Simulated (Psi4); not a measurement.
Single-point calculation of CHF2S

The run: single-point calculation of CHF2S, multiplicity 2. Method and program: CASSCF/def2-SVP, ROHF (Psi4 1.11).

The geometry comes from this level: GFN2-xTB.

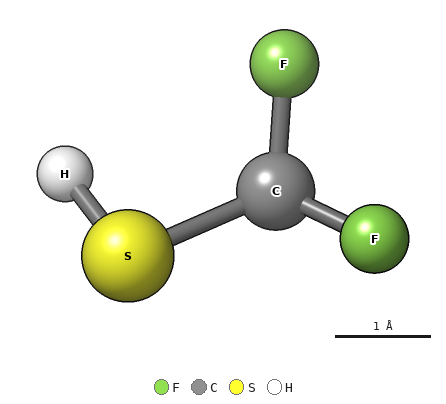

**Figure 1.** The structure as given in the input (ball-and-stick view, seen at a tilt). Bond lengths as drawn: C–F 1.33 to 1.34 Å, C–S 1.75 Å and H–S 1.34 Å.

Results in brief

- outcome: converged
- total energy: −634.499653 hartree
- SCF energy: −634.472343 hartree
- CASSCF energy: −634.499653 hartree
- correlation energy: −0.027309 hartree
- basis functions: 65
- hardware: 1 thread of Intel Xeon (Sapphire Rapids), 16 GiB of memory available, shared host
- wall time: 2.6 s
- peak memory: 0.19 GiB

Remarks

The record of the run, not the program, notes: active space taken by orbital order; may be a local solution.

The input (job.inp)
```
memory 1600 MB

molecule system {
  0 2
  F      1.059930     0.084330     0.946710
  C      0.237900    -0.492110     0.056920
  F     -0.201370    -1.651490     0.543360
  S     -0.976730     0.526160    -0.679570
  H     -0.119740     1.533120    -0.867410
  symmetry c1
}

set basis def2-SVP
set reference rohf
set puream true
set scf_type df
set restricted_docc [18]
set active [5]
set mcscf_type df
set mcscf_maxiter 80
set mcscf_r_convergence 0.0001
set mcscf_e_convergence 1e-06
set nat_orbs true
set maxiter 150

energy("casscf")
print_variables()
```

Launched with:
```bash
psi4 -i job.inp -o job.out -n 1
```

The program's output
```
Psi4 1.11 release

   => Loading Basis Set <=

    Name: DEF2-SVP
    Role: ORBITAL
    Keyword: BASIS

         ---------------------------------------------------------
                                   SCF
                             ROHF Reference
                        1 Threads,   1525 MiB Core
         ---------------------------------------------------------

  ==> Geometry <==

    Molecular point group: c1
    Full point group: C1

    Geometry (in Angstrom), charge = 0, multiplicity = 2:

       Center              X                  Y                   Z               Mass
    ------------   -----------------  -----------------  -----------------  -----------------
         F            1.206750597305     0.292958630564     0.869694012542    18.998403162730
         C            0.384720597305    -0.283481369436    -0.020095987458    12.000000000000
         F           -0.054549402695    -1.442861369436     0.466344012542    18.998403162730
         S           -0.829909402695     0.734788630564    -0.756585987458    31.972071174400
         H            0.027080597305     1.741748630564    -0.944425987458     1.007825032230

  Running in c1 symmetry.

  Rotational constants: A =      0.34920  B =      0.16077  C =      0.11219 [cm^-1]
  Rotational constants: A =  10468.69772  B =   4819.64215  C =   3363.50448 [MHz]
  Nuclear repulsion =  160.364331056783385

  Charge       = 0
  Multiplicity = 2
  Electrons    = 41
  Nalpha       = 21
  Nbeta        = 20

  ==> Algorithm <==

  SCF Algorithm Type is DF.
  DIIS enabled.
  MOM disabled.
  Fractional occupation disabled.
  Guess Type is SAD.
  Energy threshold   = 1.00e-08
  Density threshold  = 1.00e-08
  Integral threshold = 1.00e-12

  ==> Primary Basis <==

  Basis Set: DEF2-SVP
    Blend: DEF2-SVP
    Number of shells: 29
    Number of basis functions: 65
    Number of Cartesian functions: 69
    Spherical Harmonics?: true
    Max angular momentum: 2

   => Loading Basis Set <=

    Name: (DEF2-SVP AUX)
    Role: JKFIT
    Keyword: DF_BASIS_SCF

  ==> Integral Setup <==

  DFHelper Memory: AOs need 0.014 GiB; user supplied 1.118 GiB.
  SCF_SUBTYPE=INCORE selected. In-core MEM_DF algorithm will be used.
  Using in-core AOs.

  ==> MemDFJK: Density-Fitted J/K Matrices <==

    J tasked:                   Yes
    K tasked:                   Yes
    wK tasked:                   No
    Memory [MiB]:              1144
    Algorithm:                 Core
    Schwarz Cutoff:           1E-12
    Mask sparsity (%):       1.4675
    Fitting Condition:        1E-10

   => Auxiliary Basis Set <=

  Basis Set: (DEF2-SVP AUX)
    Blend: DEF2-UNIVERSAL-JKFIT
    Number of shells: 119
    Number of basis functions: 375
    Number of Cartesian functions: 450
    Spherical Harmonics?: true
    Max angular momentum: 4

  Minimum eigenvalue in the overlap matrix is 1.0610961552E-02.
  Reciprocal condition number of the overlap matrix is 2.7042844859E-03.
    Using symmetric orthogonalization.

  ==> Pre-Iterations <==

  SCF Guess: Superposition of Atomic Densities via on-the-fly atomic UHF (no occupation information).

   -------------------------
    Irrep   Nso     Nmo
   -------------------------
     A         65      65
   -------------------------
    Total      65      65
   -------------------------

  ==> Iterations <==

                           Total Energy        Delta E     RMS |[F,P]|

   @DF-ROHF iter SAD:  -633.96488867376638   -6.33965e+02   0.00000e+00
   @DF-ROHF iter   1:  -634.38717109259926   -4.22282e-01   4.50347e-03 DIIS
   @DF-ROHF iter   2:  -634.44501382278315   -5.78427e-02   2.79984e-03 DIIS
   @DF-ROHF iter   3:  -634.46968120525730   -2.46674e-02   5.77240e-04 DIIS
   @DF-ROHF iter   4:  -634.47214450341005   -2.46330e-03   1.35241e-04 DIIS
   @DF-ROHF iter   5:  -634.47233428855554   -1.89785e-04   2.97069e-05 DIIS
   @DF-ROHF iter   6:  -634.47234255755200   -8.26900e-06   8.37970e-06 DIIS
   @DF-ROHF iter   7:  -634.47234319823701   -6.40685e-07   3.20525e-06 DIIS
   @DF-ROHF iter   8:  -634.47234329818400   -9.99470e-08   1.15283e-06 DIIS
   @DF-ROHF iter   9:  -634.47234331189202   -1.37080e-08   2.46643e-07 DIIS
   @DF-ROHF iter  10:  -634.47234331258812   -6.96105e-10   7.88882e-08 DIIS
   @DF-ROHF iter  11:  -634.47234331262962   -4.14957e-11   3.00816e-08 DIIS
   @DF-ROHF iter  12:  -634.47234331263655   -6.93490e-12   8.53330e-09 DIIS
  Energy and wave function converged.

  ==> Post-Iterations <==

    Orbital Energies [Eh]
    ---------------------

    Doubly Occupied:

       1A    -91.963615     2A    -26.334974     3A    -26.329995
       4A    -11.434675     5A     -9.000847     6A     -6.688659
       7A     -6.687272     8A     -6.684885     9A     -1.669708
      10A     -1.605089    11A     -1.068444    12A     -0.892629
      13A     -0.792058    14A     -0.758433    15A     -0.750695
      16A     -0.687839    17A     -0.661246    18A     -0.608321
      19A     -0.535458    20A     -0.430758

    Singly Occupied:

      21A     -0.137419

    Virtual:

      22A      0.147862    23A      0.239704    24A      0.311567
      25A      0.358045    26A      0.525138    27A      0.560629
      28A      0.610453    29A      0.675440    30A      0.717107
      31A      0.736068    32A      0.818652    33A      0.865326
      34A      0.891759    35A      0.927273    36A      0.978046
      37A      0.991866    38A      1.257049    39A      1.292830
      40A      1.390648    41A      1.406996    42A      1.503028
      43A      1.539589    44A      1.658008    45A      1.660231
      46A      1.776498    47A      1.794636    48A      1.947092
      49A      1.972229    50A      2.005338    51A      2.099810
      52A      2.207663    53A      2.306333    54A      2.382806
      55A      2.531248    56A      3.408540    57A      3.419663
      58A      3.420060    59A      3.433891    60A      3.474198
      61A      3.664674    62A      3.718815    63A      3.879251
      64A      4.150063    65A      4.252741

    Final Occupation by Irrep:
              A
    DOCC [    20 ]
    SOCC [     1 ]
    NA   [    21 ]
    NB   [    20 ]

  @DF-ROHF Final Energy:  -634.47234331263655

   => Energetics <=

    Nuclear Repulsion Energy =            160.3643310567833851
    One-Electron Energy =               -1198.0719351850116254
    Two-Electron Energy =                 403.2352608155916869
    Total Energy =                       -634.4723433126365535

Computation Completed

Properties will be evaluated at   0.000000,   0.000000,   0.000000 [a0]

Properties computed using the SCF density matrix

 Multipole Moments:

 ------------------------------------------------------------------------------------
     Multipole            Electronic (a.u.)      Nuclear  (a.u.)        Total (a.u.)
 ------------------------------------------------------------------------------------

 L = 1.  Multiply by 2.5417464519 to convert [e a0] to [Debye]
 Dipole X            :          1.0841505           -1.0834471            0.0007034
 Dipole Y            :         -2.1552865            2.7369921            0.5817056
 Dipole Z            :          1.6828665           -2.1656932           -0.4828267
 Magnitude           :                                                    0.7559785

 ------------------------------------------------------------------------------------

	total time  =          1 seconds =       0.02 minutes
  Constructing Basis Sets for MCSCF...

   => Loading Basis Set <=

    Name: (DEF2-SVP AUX)
    Role: JKFIT
    Keyword: DF_BASIS_SCF

         ---------------------------------------------------------
                Multi-Configurational Self-Consistent Field
                            (a 'D E T C I' module)

         ---------------------------------------------------------

Warning: iopen=0,opentype!=closed. Making iopen=1

   ==> Parameters <==

    EX LEVEL       =        5      H0 BLOCKSIZE  =     1000
    VAL EX LEVEL   =        0      H0 GUESS SIZE =     1000
    H0COUPLINGSIZE =        0      H0 COUPLING   =       NO
    MAXITER        =       12      NUM PRINT     =       20
    NUM ROOTS      =        1      ICORE         =        1
    PRINT LVL      =        1      FCI           =      YES
    R CONV         = 1.00e-07      MIXED         =      YES
    E CONV         = 1.00e-06      MIXED4        =      YES
    R4S            =       NO      REPL OTF      =       NO
    DIAG METHOD    =      SEM      FOLLOW ROOT   =        0
    PRECONDITIONER = DAVIDSON      UPDATE        = DAVIDSON
    S              =   0.5000      Ms0           =       NO
    GUESS VECTOR   =  H0BLOCK      OPENTYPE      = HIGHSPIN
    COLLAPSE SIZE  =        1      HD AVG        = EVANGELISTI
    MAX NUM VECS   =       13      REF SYM       =     AUTO
    IOPEN        =      YES

    EX ALLOW       =  1  1  1  1  1
    STATE AVERAGE  =  0(1.00)

   ==> CI Orbital and Space information <==

   ------------------------------------
               Space    Total     A
   ------------------------------------
                 Nso       65    65
                 Nmo       65    65
               Ndocc       20    20
               Nsocc        1     1
   ------------------------------------
               MCSCF Spaces
   ------------------------------------
         Frozen DOCC        0     0
     Restricted DOCC       18    18
              Active        5     5
     Restricted UOCC       42    42
         Frozen UOCC        0     0
   ------------------------------------

   ==> Setting up CI strings <==

    There are 10 alpha and 10 beta strings
    The CI space requires 100 (1.00E+02) determinants and 1 blocks

   ==> Setting up DF-MCSCF integrals <==

  DFHelper Memory: AOs need 0.014 GiB; user supplied 1.192 GiB.
  SCF_SUBTYPE=INCORE selected. In-core MEM_DF algorithm will be used.
  Using in-core AOs.

  ==> MemDFJK: Density-Fitted J/K Matrices <==

    J tasked:                   Yes
    K tasked:                   Yes
    wK tasked:                   No
    Memory [MiB]:              1220
    Algorithm:                 Core
    Schwarz Cutoff:           1E-12
    Mask sparsity (%):       1.4675
    Fitting Condition:        1E-10

   => Auxiliary Basis Set <=

  Basis Set: (DEF2-SVP AUX)
    Blend: DEF2-UNIVERSAL-JKFIT
    Number of shells: 119
    Number of basis functions: 375
    Number of Cartesian functions: 450
    Spherical Harmonics?: true
    Max angular momentum: 4

  DFHelper Memory: AOs need 0.014 GiB; user supplied 1.192 GiB.
  SCF_SUBTYPE=INCORE selected. In-core MEM_DF algorithm will be used.
  Using in-core AOs.

   ==> Starting DF-MCSCF iterations <==

           Iter         Total Energy       Delta E   Orb RMS    CI RMS  NCI NORB
   @DF-MCSCF  1:   -634.479063925885   -6.7206e-03  8.16e-04  4.21e-13    1    1  Initial CI
   @DF-MCSCF  2:   -634.486260091105   -7.1962e-03  1.00e-03  3.44e-07    9    1  TS
   @DF-MCSCF  3:   -634.491335011881   -5.0749e-03  8.19e-04  9.49e-07    8    1  TS
   @DF-MCSCF  4:   -634.493864880676   -2.5299e-03  5.77e-04  3.74e-07    9    1  TS, DIIS
   @DF-MCSCF  5:   -634.495257032916   -1.3922e-03  4.27e-04  3.85e-07    8    1  TS, DIIS
   @DF-MCSCF  6:   -634.496797822837   -1.5408e-03  3.28e-04  1.48e-07   10    1  TS, DIIS
   @DF-MCSCF  7:   -634.497658198498   -8.6038e-04  2.83e-04  1.55e-07   10    1  TS, DIIS
   @DF-MCSCF  8:   -634.498339239498   -6.8104e-04  2.47e-04  1.30e-07   10    1  TS, DIIS
   @DF-MCSCF  9:   -634.499424017701   -1.0848e-03  2.50e-04  2.04e-07   10    1  TS, DIIS
   @DF-MCSCF 10:   -634.499872302239   -4.4828e-04  2.42e-04  1.10e-07   10    1  TS, DIIS
   @DF-MCSCF 11:   -634.499867389846    4.9124e-06  2.42e-04  1.59e-07    6    1  TS, DIIS
   @DF-MCSCF 12:   -634.500255081230   -3.8769e-04  2.68e-04  1.53e-07   10    1  TS, DIIS
   @DF-MCSCF 13:   -634.500035289241    2.1979e-04  2.37e-04  1.37e-07   10    1  TS, DIIS
   @DF-MCSCF 14:   -634.500016338998    1.8950e-05  1.70e-04  8.18e-08   11    1  TS, DIIS
   @DF-MCSCF 15:   -634.499834091716    1.8225e-04  1.59e-04  6.63e-08   11    1  TS, DIIS
   @DF-MCSCF 16:   -634.499706178061    1.2791e-04  1.33e-04  1.19e-07   10    1  TS, DIIS
   @DF-MCSCF 17:   -634.499671478846    3.4699e-05  7.45e-05  7.62e-08   10    1  TS, DIIS
   @DF-MCSCF 18:   -634.499686320593   -1.4842e-05  6.47e-05  4.87e-08   10    1  TS, DIIS
   @DF-MCSCF 19:   -634.499664980072    2.1341e-05  4.55e-05  3.85e-08   11    1  TS, DIIS
   @DF-MCSCF 20:   -634.499646432634    1.8547e-05  4.27e-05  1.39e-08   11    1  TS, DIIS
   @DF-MCSCF 21:   -634.499643572545    2.8601e-06  3.55e-05  3.53e-08   10    1  TS, DIIS
   @DF-MCSCF 22:   -634.499641174909    2.3976e-06  2.99e-05  1.42e-08   11    1  TS, DIIS
   @DF-MCSCF 23:   -634.499648729387   -7.5545e-06  1.69e-05  2.96e-08   10    1  TS, DIIS
   @DF-MCSCF 24:   -634.499652018688   -3.2893e-06  9.33e-06  1.07e-08   10    1  TS, DIIS
   @DF-MCSCF 25:   -634.499652783117   -7.6443e-07  6.02e-06  6.06e-09   10    1  TS, DIIS

          @DF-MCSCF has converged!

   @DF-MCSCF Final Energy: -634.499652783116858

   Computing CI Natural Orbitals

   ==> Starting CI iterations <==

    H0 Block Eigenvalue = -634.49965278

    Simultaneous Expansion Method (Block Davidson Method)
    Using 1 initial trial vectors

     Iter   Root       Total Energy       Delta E      C RMS

   @CI  0:     0   -634.499652783117   -7.0040E+00   5.0721E-13
    Warning: Norm of correction (root 0) is < 1.0E-13
   @CI  1:     0   -634.499652783117   0.0000E+00   1.0820E-13 c

   ==> Energetics <==

    SCF energy =         -634.472343312636553
    Total MCSCF energy = -634.499652783116858

   ==> MCSCF root 0 information <==

    MCSCF Root 0 energy =  -634.499652783116517

   Active Space Natural occupation numbers:

         A   1.984920         A   1.976718         A   1.000327
         A   0.028217         A   0.009818

   The 20 most important determinants:

    *   1    0.989566  (    0,    0)  19AX 20AX 21AA
    *   2    0.080692  (    2,    3)  19AX 21AA 22AX
    *   3    0.051396  (    3,    4)  20AX 21AA 22AX
    *   4    0.033228  (    6,    7)  20AX 21AA 23AX
    *   5   -0.031046  (    1,    3)  19AX 20AA 22AX
    *   6   -0.028946  (    3,    6)  19AB 20AA 21AA 22AA 23AB
    *   7    0.027050  (    5,    6)  19AX 21AA 23AX
    *   8   -0.026414  (    5,    4)  19AA 20AB 21AA 22AB 23AA
    *   9   -0.025229  (    6,    3)  19AB 20AA 21AA 22AB 23AA
    *  10   -0.025199  (    2,    7)  19AA 20AB 21AA 22AA 23AB
    *  11   -0.024900  (    2,    1)  19AX 21AX 22AA
    *  12    0.024764  (    1,    2)  19AA 20AX 21AB 22AA
    *  13   -0.024577  (    0,    5)  19AA 20AA 21AX 22AB
    *  14   -0.023237  (    3,    7)  20AX 21AA 22AA 23AB
    *  15   -0.022760  (    4,    1)  19AX 20AA 21AB 23AA
    *  16   -0.022575  (    6,    4)  20AX 21AA 22AB 23AA
    *  17   -0.021220  (    2,    2)  19AA 20AB 21AX 22AA
    *  18    0.018059  (    2,    6)  19AX 21AA 22AA 23AB
    *  19    0.017069  (    5,    3)  19AX 21AA 22AB 23AA
    *  20    0.013606  (    7,    0)  19AX 20AB 22AA 23AA

Properties will be evaluated at   0.000000,   0.000000,   0.000000 [a0]

Properties computed using the CASSCF density matrix

 Multipole Moments:

 ------------------------------------------------------------------------------------
     Multipole            Electronic (a.u.)      Nuclear  (a.u.)        Total (a.u.)
 ------------------------------------------------------------------------------------

 L = 1.  Multiply by 2.5417464519 to convert [e a0] to [Debye]
 Dipole X            :          1.0492977           -1.0834471           -0.0341494
 Dipole Y            :         -2.1486042            2.7369921            0.5883879
 Dipole Z            :          1.6830222           -2.1656932           -0.4826710
 Magnitude           :                                                    0.7617991

 ------------------------------------------------------------------------------------

  Variable Map:
  ----------------------------------------------------------------------------
  "CI CORRELATION ENERGY"        =>      -0.027309470480
  "CI ROOT 0 CORRELATION ENERGY" =>      -0.027309470480
  "CI ROOT 0 TOTAL ENERGY"       =>    -634.499652783117
  "CI TOTAL ENERGY"              =>    -634.499652783117
  "CURRENT CORRELATION ENERGY"   =>      -0.027309470480
  "CURRENT ENERGY"               =>    -634.499652783117
  "CURRENT REFERENCE ENERGY"     =>    -634.472343312637
  "DD SOLVATION ENERGY"          =>       0.000000000000
  "DETCI AVG DVEC NORM"          =>       0.000000000000
  "FCI CORRELATION ENERGY"       =>      -0.027309470480
  "FCI TOTAL ENERGY"             =>    -634.499652783117
  "HF KINETIC ENERGY"            =>     634.165553812679
  "HF POTENTIAL ENERGY"          =>   -1268.637897125316
  "HF TOTAL ENERGY"              =>    -634.472343312637
  "HF VIRIAL RATIO"              =>       2.000483768786
  "MCSCF TOTAL ENERGY"           =>    -634.499652783117
  "NUCLEAR REPULSION ENERGY"     =>     160.364331056783
  "ONE-ELECTRON ENERGY"          =>   -1198.071935185012
  "PCM POLARIZATION ENERGY"      =>       0.000000000000
  "PE ENERGY"                    =>       0.000000000000
  "SCF ITERATION ENERGY"         =>    -634.472343312637
  "SCF ITERATIONS"               =>      12.000000000000
  "SCF TOTAL ENERGY"             =>    -634.472343312637
  "TWO-ELECTRON ENERGY"          =>     403.235260815592

  Array Variable Map:
  ----------------------------------------------------------------------------
  "CASSCF DIPOLE"                =>      -0.034149406033 ... -0.482671015497 1 by 3
  "CURRENT DIPOLE"               =>       0.000703358804 ... -0.482826679495 1 by 3
  "SCF DIPOLE"                   =>       0.000703358804 ... -0.482826679495 1 by 3
  "SCF TOTAL ENERGIES"           =>    -633.964888673766 ... -634.472343312637 1 by 13

    Psi4 run time: 0:00:01.75
```
